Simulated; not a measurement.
# CH4FOSi: geometry relaxation

System: CH4FOSi, multiplicity 2.
Method: PBE0/def2-SVP, UKS.

Figures and captions count atoms from 1; the log counts them from 0 in places.

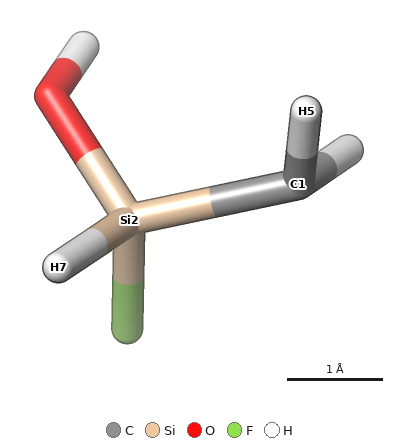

*The structure as given in the input (stick view, seen at a tilt; atoms are numbered from 1 in the order of the input).*

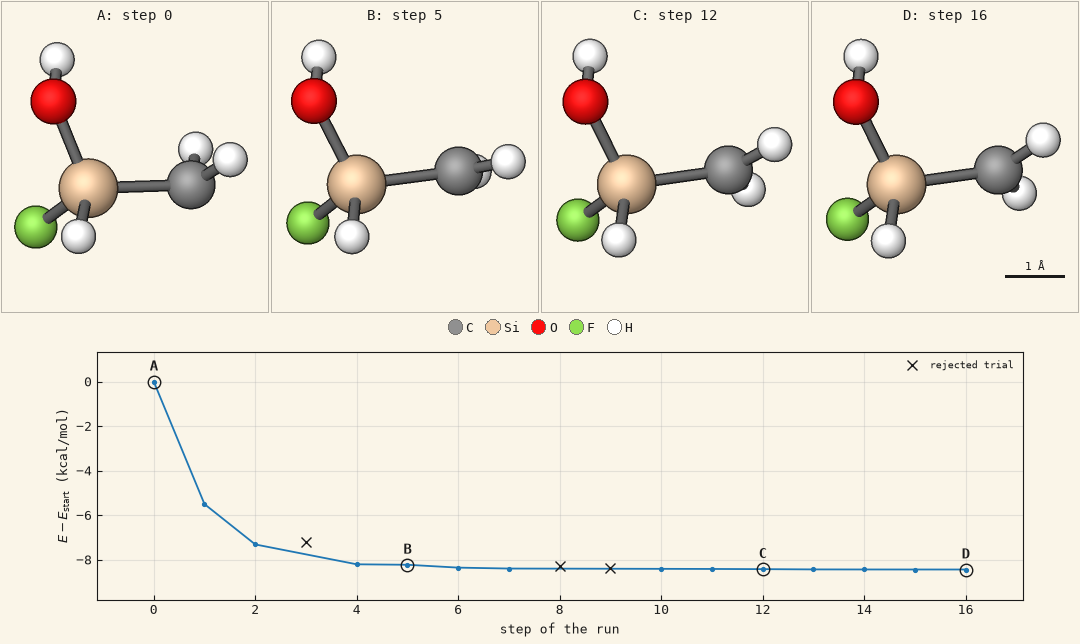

*Frames of the relaxation (ball-and-stick view, seen at a tilt) above the curves, on which the letters mark them (the first geometry is step 0 here and step 1 in the log).*

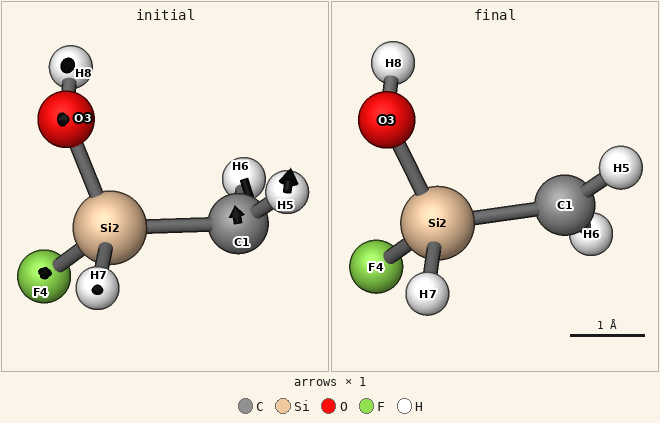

*Before (left) and after (right) the relaxation, at one scale (ball-and-stick view, seen at a tilt). The black arrows give the displacements, at true length.*

The atom that moves furthest after the best rigid fit is H6 (0.78 Å). By element the largest moves are H 0.78 Å, C 0.26 Å, O 0.19 Å, F 0.18 Å, Si 0.07 Å. Distances before and after: Si2–F4 1.601 → 1.626 Å, Si2–O3 1.634 → 1.652 Å, C1–Si2 1.851 → 1.841 Å, Si2–H7 1.477 → 1.481 Å. Among the angles that change: Si2–C1–H5 110.6° → 122.5°, H5–C1–H6 108.2° → 114.9°, Si2–O3–H8 119.0° → 116.9°. The energy falls by 8.44 kcal/mol in 16 geometry steps. Largest force component: 1.4 eV/Å at the start, 0.0097 eV/Å at the end. The line search rejected the trial steps at points 3, 8, 9 (counted from 0) and went back. (Atoms are counted from 1 in the order of the input.)

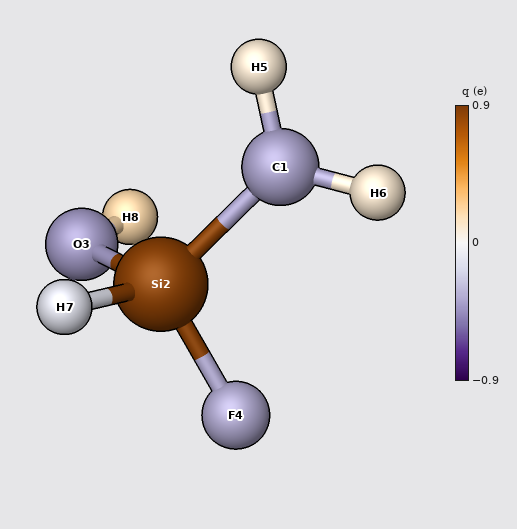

*Mulliken charges, as the colour of each atom (ball-and-stick view, seen at a tilt; atoms are numbered from 1 in the order of the input).*

By element: C −0.38, Si +0.85, O −0.40, F −0.36 and H −0.11 to +0.20 e.

The input and output of the run follow.

The input:
```yaml
crystal:
  periodic: [false, false, false]
  atoms:
    - symbol: C
      position_ang: [-1.059200, 0.382700, 0.202100]
    - symbol: Si
      position_ang: [0.598700, -0.059400, -0.491700]
    - symbol: O
      position_ang: [1.699800, -0.426000, 0.658800]
    - symbol: F
      position_ang: [0.386100, -1.319200, -1.457200]
    - symbol: H
      position_ang: [-0.982100, 1.251700, 0.860100]
    - symbol: H
      position_ang: [-1.484000, -0.445000, 0.776700]
    - symbol: H
      position_ang: [1.214000, 1.018000, -1.292600]
    - symbol: H
      position_ang: [1.474600, -1.073100, 1.328200]
basis:
  gaussian:
    orbitals: def2-SVP
magnetization:
  spin_polarized: true
  initial_magnetization: 1
hamiltonian:
  xc: {name: PBE0}
relax: {}
```

Command:
```bash
dft run input.yaml --threads 1 --pin off --max-ram 3480MiB --events-out events.jsonl --progress --plain --runs-dir runs
```

Output:
```
The last accepted step is kept in runs//last_step.txt (removed where the run ends without a failure and the disk answers)
Functional definition: PBE0
  name "PBE0"
  parameter a = 0.25
  parameter kappa = 0.804
  parameter beta = 0.06672455060314922
  exchange = (1 - a)*pbe_x(kappa = kappa, mu = beta*pi^2/3) + a*exact_x
  correlation = pbe_c(beta = beta)
828 factors; integrals over basis functions are off by at most 3.6e-4 eV
mean field evaluation 1: about -13722.7063 eV, gradient 3.9e1 eV
mean field evaluation 2: about -13718.8957 eV, gradient 5.1e1 eV
mean field evaluation 4: about -13728.1562 eV, gradient 1.4e0 eV
mean field evaluation 8: about -13728.1742 eV, gradient 5.1e-2 eV
mean field evaluation 16: about -13728.1742 eV, gradient 2.6e-5 eV
mean field -13728.17422872 eV, -504.5010976147 hartree, gradient 2.6e-5 eV, S^2 0.753522; 0 other end points of the search recorded, 0 dependent functions left out
the calculation of the forces begins
reference -13728.17425104 eV, -504.5010984352 hartree; 21, 20 occupied and 59, 60 virtual orbitals, 828 factors
relax step   1: F+E_penalty+E_count = -13728.17422872 eV  Δ(F+E_penalty+E_count) = +0.000e0 eV  max|allowed force component| = 1.374e0 eV/Å  Δτ_max = 0.0000 Å  (28 SCF iters, accepted)
these checks for a lower state are left out or cut short: starts, cluster_reference, orbital_swaps, neighbouring_geometries, increment
828 factors; integrals over basis functions are off by at most 3.9e-4 eV
mean field -13728.41292053 eV, -504.5098693770 hartree, gradient 2.1e-5 eV, S^2 0.754102; 0 other end points of the search recorded, 0 dependent functions left out
[... from here on the field's lines of each further geometry are left out, up to the last ...]
relax step   2: F+E_penalty+E_count = -13728.41292053 eV  Δ(F+E_penalty+E_count) = -2.387e-1 eV  max|allowed force component| = 1.350e0 eV/Å  Δτ_max = 0.1615 Å  (30 SCF iters, accepted)
relax step   3: F+E_penalty+E_count = -13728.49144030 eV  Δ(F+E_penalty+E_count) = -7.852e-2 eV  max|allowed force component| = 8.255e-1 eV/Å  Δτ_max = 0.1142 Å  (31 SCF iters, accepted)
relax step   4: F+E_penalty+E_count = -13728.48746864 eV  Δ(F+E_penalty+E_count) = +3.972e-3 eV  max|allowed force component| = 6.886e-1 eV/Å  Δτ_max = 0.2000 Å  (32 SCF iters, rejected (line search))
relax step   5: F+E_penalty+E_count = -13728.53015598 eV  Δ(F+E_penalty+E_count) = -3.872e-2 eV  max|allowed force component| = 7.197e-2 eV/Å  Δτ_max = 0.1000 Å  (31 SCF iters, accepted)
relax step   6: F+E_penalty+E_count = -13728.53107257 eV  Δ(F+E_penalty+E_count) = -9.166e-4 eV  max|allowed force component| = 1.223e-1 eV/Å  Δτ_max = 0.1000 Å  (30 SCF iters, accepted)
relax step   7: F+E_penalty+E_count = -13728.53662599 eV  Δ(F+E_penalty+E_count) = -5.553e-3 eV  max|allowed force component| = 3.851e-2 eV/Å  Δτ_max = 0.1305 Å  (30 SCF iters, accepted)
relax step   8: F+E_penalty+E_count = -13728.53842079 eV  Δ(F+E_penalty+E_count) = -1.795e-3 eV  max|allowed force component| = 6.078e-2 eV/Å  Δτ_max = 0.0800 Å  (30 SCF iters, accepted)
relax step   9: F+E_penalty+E_count = -13728.53293210 eV  Δ(F+E_penalty+E_count) = +5.489e-3 eV  max|allowed force component| = 3.976e-1 eV/Å  Δτ_max = 0.1434 Å  (30 SCF iters, rejected (line search))
relax step  10: F+E_penalty+E_count = -13728.53669506 eV  Δ(F+E_penalty+E_count) = +1.726e-3 eV  max|allowed force component| = 2.187e-1 eV/Å  Δτ_max = 0.0550 Å  (28 SCF iters, rejected (line search))
relax step  11: F+E_penalty+E_count = -13728.53900408 eV  Δ(F+E_penalty+E_count) = -5.833e-4 eV  max|allowed force component| = 1.689e-2 eV/Å  Δτ_max = 0.0273 Å  (28 SCF iters, accepted)
relax step  12: F+E_penalty+E_count = -13728.53922307 eV  Δ(F+E_penalty+E_count) = -2.190e-4 eV  max|allowed force component| = 7.369e-2 eV/Å  Δτ_max = 0.0765 Å  (30 SCF iters, accepted)
relax step  13: F+E_penalty+E_count = -13728.53958096 eV  Δ(F+E_penalty+E_count) = -3.579e-4 eV  max|allowed force component| = 5.948e-2 eV/Å  Δτ_max = 0.0192 Å  (28 SCF iters, accepted)
relax step  14: F+E_penalty+E_count = -13728.54011080 eV  Δ(F+E_penalty+E_count) = -5.298e-4 eV  max|allowed force component| = 1.244e-2 eV/Å  Δτ_max = 0.0297 Å  (28 SCF iters, accepted)
relax step  15: F+E_penalty+E_count = -13728.54023007 eV  Δ(F+E_penalty+E_count) = -1.193e-4 eV  max|allowed force component| = 9.303e-3 eV/Å  Δτ_max = 0.0262 Å  (28 SCF iters, accepted)
relax step  16: F+E_penalty+E_count = -13728.54028196 eV  Δ(F+E_penalty+E_count) = -5.189e-5 eV  max|allowed force component| = 2.104e-2 eV/Å  Δτ_max = 0.0258 Å  (28 SCF iters, accepted)
the calculation of the forces begins
reference -13728.54032385 eV, -504.5145513626 hartree; 21, 20 occupied and 59, 60 virtual orbitals, 828 factors
relax step  17: F+E_penalty+E_count = -13728.54030060 eV  Δ(F+E_penalty+E_count) = -1.864e-5 eV  max|allowed force component| = 9.746e-3 eV/Å  Δτ_max = 0.0028 Å  (22 SCF iters, accepted)
828 factors; integrals over basis functions are off by at most 5.1e-4 eV
mean field evaluation 128: about -13728.5403 eV, gradient 9.7e-4 eV
mean field -13728.54030060 eV, -504.5145505081 hartree, gradient 5.9e-5 eV, S^2 0.753806; 1 other end points of the search recorded, 0 dependent functions left out
the calculation of the forces begins
reference -13728.54032385 eV, -504.5145513626 hartree; 21, 20 occupied and 59, 60 virtual orbitals, 828 factors
Total energy: -13728.54032385 eV, -504.5145513626 hartree
Atom 0 at    -0.935060     0.321944     0.419443 Å, force    -0.009746     0.002089     0.006716 eV/Å
Atom 1 at     0.632475    -0.102849    -0.447324 Å, force     0.002333     0.001343    -0.001560 eV/Å
Atom 2 at     1.880633    -0.374830     0.600241 Å, force    -0.006102    -0.001963     0.000923 eV/Å
Atom 3 at     0.324751    -1.442476    -1.315398 Å, force     0.000344    -0.000164    -0.001450 eV/Å
Atom 4 at    -0.993325     1.108719     1.180710 Å, force    -0.000441    -0.008961    -0.008845 eV/Å
Atom 5 at    -1.889667    -0.161174     0.181352 Å, force     0.009669     0.007057     0.003372 eV/Å
Atom 6 at     1.122525     0.939642    -1.378684 Å, force    -0.000253    -0.000637    -0.000192 eV/Å
Atom 7 at     1.705568    -0.959276     1.344061 Å, force     0.004196     0.001236     0.001037 eV/Å
Dipole moment:    -0.243744     0.093372     0.398567 e Å
```

Trajectory as extended XYZ (Å, eV, eV/Å), 17 frames, from step=1 to step=17:
```
8
Properties=species:S:1:pos:R:3:forces:R:3 step=1 energy=-13728.17423
C    -1.0592    0.3827    0.2021    1.3735  -0.4383   1.0021
Si    0.5987   -0.0594   -0.4917   -0.4214   0.9318  -0.7560
O     1.6998   -0.4260    0.6588    0.3006  -0.0125   0.4323
F     0.3861   -1.3192   -1.4572   -0.0805  -0.7878  -0.4737
H    -0.9821    1.2517    0.8601   -0.4979   0.5618  -0.1505
H    -1.4840   -0.4450    0.7767   -0.7154  -0.1867  -0.2085
H     1.2140    1.0180   -1.2926    0.0571   0.0841   0.0058
H     1.4746   -1.0731    1.3282   -0.0161  -0.1524   0.1485
8
Properties=species:S:1:pos:R:3:forces:R:3 step=2 energy=-13728.41292
C    -0.9776    0.3590    0.3021   -0.4281   0.0625   1.3504
Si    0.6402   -0.0652   -0.5013   -0.4008   0.4560   0.1290
O     1.7621   -0.4448    0.6366    0.3455  -0.0765   0.1966
F     0.3917   -1.3403   -1.4564   -0.0876  -0.3314  -0.2547
H    -1.1171    1.3396    0.8492    0.1150  -0.7967  -0.7360
H    -1.6434   -0.4391    0.7534    0.5661   0.6909  -0.6946
H     1.2447    1.0209   -1.3046   -0.0709   0.0022   0.0080
H     1.5473   -1.1004    1.3055   -0.0391  -0.0071   0.0013
8
Properties=species:S:1:pos:R:3:forces:R:3 step=3 energy=-13728.49144
C    -0.9369    0.3495    0.3883   -0.8255   0.0837   0.5268
Si    0.6486   -0.0719   -0.4657   -0.1814   0.2181   0.2700
O     1.8239   -0.4666    0.6221    0.1901  -0.0425   0.0032
F     0.3584   -1.3392   -1.4311   -0.0545  -0.1496  -0.0988
H    -1.1752    1.3708    0.7865    0.2609  -0.7129  -0.3557
H    -1.7166   -0.4139    0.6694    0.6992   0.5861  -0.3336
H     1.2130    1.0267   -1.2806   -0.0395  -0.0010   0.0073
H     1.6327   -1.1258    1.2955   -0.0492   0.0181  -0.0192
8
Properties=species:S:1:pos:R:3:forces:R:3 step=4 energy=-13728.48747 accepted=F
C    -0.9161    0.3436    0.3865   -0.3221  -0.0059   0.4064
Si    0.6379   -0.0929   -0.4235    0.4047  -0.1074  -0.5248
O     1.8803   -0.5034    0.5863   -0.2015  -0.3831   0.6855
F     0.2978   -1.3574   -1.3926    0.0860   0.0488   0.0523
H    -1.0708    1.3253    0.8410   -0.1499   0.0420   0.0630
H    -1.7284   -0.3798    0.4727   -0.2431   0.0326   0.0763
H     1.0907    1.0455   -1.2514    0.2391  -0.0638  -0.0700
H     1.6565   -1.0512    1.3653    0.1868   0.4368  -0.6886
8
Properties=species:S:1:pos:R:3:forces:R:3 step=5 energy=-13728.53016
C    -0.9328    0.3428    0.4095   -0.0720   0.0214   0.0322
Si    0.6439   -0.0710   -0.4421    0.0034  -0.0203  -0.0680
O     1.8566   -0.4733    0.6039    0.0593   0.0318   0.0159
F     0.3287   -1.3477   -1.3982   -0.0119  -0.0026  -0.0105
H    -1.1442    1.3405    0.8113    0.0156  -0.0071   0.0045
H    -1.7312   -0.3918    0.5730    0.0304   0.0164  -0.0313
H     1.1859    1.0251   -1.2774   -0.0262  -0.0093   0.0180
H     1.6409   -1.0948    1.3044    0.0013  -0.0304   0.0391
8
Properties=species:S:1:pos:R:3:forces:R:3 step=6 energy=-13728.53107
C    -0.9303    0.3461    0.4075   -0.0437  -0.0919   0.0028
Si    0.6418   -0.0868   -0.4446   -0.0064   0.0798   0.1223
O     1.8659   -0.4589    0.6033   -0.0076   0.0020  -0.0188
F     0.3302   -1.3782   -1.3802   -0.0100   0.0126  -0.0205
H    -1.1019    1.3204    0.8800    0.0106  -0.0252  -0.0047
H    -1.7643   -0.3613    0.4837   -0.0279   0.0373   0.0116
H     1.1471    1.0225   -1.2789    0.0749  -0.0203  -0.0841
H     1.6592   -1.0742    1.3136    0.0101   0.0057  -0.0087
8
Properties=species:S:1:pos:R:3:forces:R:3 step=7 energy=-13728.53663
C    -0.9383    0.3358    0.4072    0.0099  -0.0141   0.0362
Si    0.6389   -0.0865   -0.4432   -0.0126   0.0065  -0.0096
O     1.8723   -0.4306    0.6015   -0.0028   0.0313   0.0104
F     0.3264   -1.3937   -1.3557   -0.0084  -0.0245  -0.0385
H    -1.0574    1.2583    0.9858   -0.0139   0.0186   0.0139
H    -1.8237   -0.3103    0.3841    0.0224   0.0106  -0.0245
H     1.1520    0.9929   -1.3184    0.0028  -0.0219   0.0057
H     1.6778   -1.0362    1.3230    0.0026  -0.0064   0.0064
8
Properties=species:S:1:pos:R:3:forces:R:3 step=8 energy=-13728.53842
C    -0.9372    0.3348    0.4132    0.0104  -0.0140   0.0143
Si    0.6349   -0.0937   -0.4432    0.0261   0.0608   0.0094
O     1.8740   -0.4097    0.6036   -0.0047  -0.0064   0.0013
F     0.3264   -1.4097   -1.3446   -0.0189  -0.0222  -0.0070
H    -1.0401    1.2236    1.0469    0.0055  -0.0141  -0.0083
H    -1.8444   -0.2712    0.3174   -0.0236  -0.0003  -0.0058
H     1.1421    0.9745   -1.3344    0.0036  -0.0056  -0.0102
H     1.6922   -1.0189    1.3255    0.0017   0.0018   0.0062
8
Properties=species:S:1:pos:R:3:forces:R:3 step=9 energy=-13728.53293 accepted=F
C    -0.9354    0.3275    0.4200   -0.3911   0.0146   0.1144
Si    0.6318   -0.1008   -0.4453    0.0577   0.0321   0.0143
O     1.8795   -0.3790    0.6030   -0.0266  -0.0292  -0.0095
F     0.3206   -1.4351   -1.3205    0.0017   0.0017   0.0137
H    -1.0002    1.1501    1.1593   -0.0312  -0.3209  -0.2710
H    -1.8867   -0.2018    0.1992    0.3976   0.2911   0.1513
H     1.1294    0.9456   -1.3691   -0.0098  -0.0081   0.0017
H     1.7090   -0.9768    1.3378    0.0015   0.0187  -0.0150
8
Properties=species:S:1:pos:R:3:forces:R:3 step=10 energy=-13728.53670 accepted=F
C    -0.9396    0.3250    0.4179    0.1083   0.0278  -0.0790
Si    0.6379   -0.0883   -0.4502   -0.1280  -0.2187   0.1331
O     1.8741   -0.4075    0.6014   -0.0014   0.0374   0.0043
F     0.3213   -1.4187   -1.3351    0.0319   0.1052   0.0059
H    -1.0231    1.1891    1.0861   -0.0187   0.0081   0.0282
H    -1.8678   -0.2415    0.2774    0.0411   0.0019  -0.0093
H     1.1428    0.9707   -1.3551    0.0007  -0.0222   0.0210
H     1.7023   -0.9992    1.3421   -0.0338   0.0605  -0.1042
8
Properties=species:S:1:pos:R:3:forces:R:3 step=11 energy=-13728.53900
C    -0.9368    0.3309    0.4164    0.0141  -0.0114  -0.0169
Si    0.6350   -0.0930   -0.4440    0.0040  -0.0083   0.0146
O     1.8750   -0.4061    0.6026    0.0014   0.0047  -0.0012
F     0.3232   -1.4129   -1.3404   -0.0052   0.0027   0.0009
H    -1.0330    1.2079    1.0660   -0.0021   0.0041   0.0134
H    -1.8532   -0.2574    0.2956   -0.0047   0.0029  -0.0027
H     1.1417    0.9695   -1.3424   -0.0010  -0.0014  -0.0017
H     1.6961   -1.0093    1.3305   -0.0063   0.0067  -0.0064
8
Properties=species:S:1:pos:R:3:forces:R:3 step=12 energy=-13728.53922
C    -0.9373    0.3294    0.4143   -0.0282   0.0169   0.0394
Si    0.6344   -0.0942   -0.4486   -0.0264  -0.0737   0.0158
O     1.8747   -0.3939    0.6017    0.0018   0.0054   0.0037
F     0.3186   -1.4240   -1.3316    0.0152   0.0413   0.0175
H    -1.0114    1.1640    1.1249   -0.0154  -0.0732  -0.0627
H    -1.8707   -0.2241    0.2446    0.0714   0.0644   0.0152
H     1.1401    0.9553   -1.3633   -0.0039  -0.0020   0.0079
H     1.6995   -0.9828    1.3426   -0.0146   0.0209  -0.0368
8
Properties=species:S:1:pos:R:3:forces:R:3 step=13 energy=-13728.53958
C    -0.9352    0.3225    0.4232   -0.0478   0.0323  -0.0130
Si    0.6335   -0.0985   -0.4444    0.0022  -0.0369   0.0244
O     1.8797   -0.3928    0.6001    0.0012   0.0041  -0.0042
F     0.3203   -1.4268   -1.3288    0.0059   0.0178   0.0093
H    -1.0144    1.1652    1.1222   -0.0005  -0.0595  -0.0252
H    -1.8749   -0.2111    0.2311    0.0527   0.0336   0.0254
H     1.1314    0.9550   -1.3585   -0.0029   0.0004  -0.0017
H     1.7075   -0.9838    1.3396   -0.0107   0.0082  -0.0150
8
Properties=species:S:1:pos:R:3:forces:R:3 step=14 energy=-13728.54011
C    -0.9359    0.3253    0.4189    0.0075  -0.0019  -0.0024
Si    0.6335   -0.0995   -0.4452    0.0052   0.0124  -0.0053
O     1.8800   -0.3859    0.6008   -0.0053   0.0046  -0.0046
F     0.3222   -1.4320   -1.3228   -0.0001  -0.0039  -0.0022
H    -1.0078    1.1449    1.1429    0.0013  -0.0021   0.0020
H    -1.8783   -0.1960    0.2170   -0.0022   0.0020  -0.0002
H     1.1296    0.9499   -1.3665   -0.0051  -0.0103   0.0092
H     1.7047   -0.9769    1.3393   -0.0012  -0.0008   0.0034
8
Properties=species:S:1:pos:R:3:forces:R:3 step=15 energy=-13728.54023
C    -0.9356    0.3243    0.4185   -0.0034  -0.0003   0.0078
Si    0.6331   -0.1008   -0.4463    0.0020   0.0079  -0.0056
O     1.8802   -0.3806    0.6005   -0.0056   0.0020  -0.0016
F     0.3229   -1.4369   -1.3189    0.0014  -0.0015  -0.0030
H    -1.0008    1.1278    1.1615   -0.0006  -0.0093  -0.0085
H    -1.8837   -0.1806    0.2001    0.0087   0.0091   0.0022
H     1.1269    0.9451   -1.3726   -0.0037  -0.0080   0.0063
H     1.7049   -0.9685    1.3415    0.0013   0.0001   0.0023
8
Properties=species:S:1:pos:R:3:forces:R:3 step=16 energy=-13728.54028
C    -0.9351    0.3225    0.4191   -0.0198  -0.0010   0.0097
Si    0.6326   -0.1025   -0.4472    0.0023   0.0040  -0.0041
O     1.8807   -0.3753    0.6002   -0.0063  -0.0015   0.0011
F     0.3242   -1.4420   -1.3152    0.0010  -0.0011  -0.0030
H    -0.9940    1.1104    1.1793   -0.0015  -0.0130  -0.0135
H    -1.8892   -0.1635    0.1829    0.0210   0.0146   0.0066
H     1.1232    0.9402   -1.3783   -0.0012  -0.0027   0.0011
H     1.7053   -0.9602    1.3436    0.0046   0.0007   0.0022
8
Properties=species:S:1:pos:R:3:forces:R:3 step=17 energy=-13728.54030
C    -0.9351    0.3219    0.4194   -0.0097   0.0021   0.0067
Si    0.6325   -0.1028   -0.4473    0.0023   0.0013  -0.0016
O     1.8806   -0.3748    0.6002   -0.0061  -0.0020   0.0009
F     0.3248   -1.4425   -1.3154    0.0003  -0.0002  -0.0014
H    -0.9933    1.1087    1.1807   -0.0004  -0.0090  -0.0088
H    -1.8897   -0.1612    0.1814    0.0097   0.0071   0.0034
H     1.1225    0.9396   -1.3787   -0.0003  -0.0006  -0.0002
H     1.7056   -0.9593    1.3441    0.0042   0.0012   0.0010
```

Summary:

| quantity | value |
| --- | --- |
| outcome | converged |
| total energy | −504.514551 hartree |
| basis functions | 80 |
| largest force | 0.013 eV/Å |
| ⟨S²⟩ | 0.754 |
| SCF solution under orbital rotations | stable |
| dipole moment | 2.29 D |
| hardware | 1 thread of Intel Xeon @ 2.50GHz (Skylake/Cascade Lake), 32 GiB of memory available, shared host |
| wall time | 77 s |
| peak memory | 0.22 GiB |
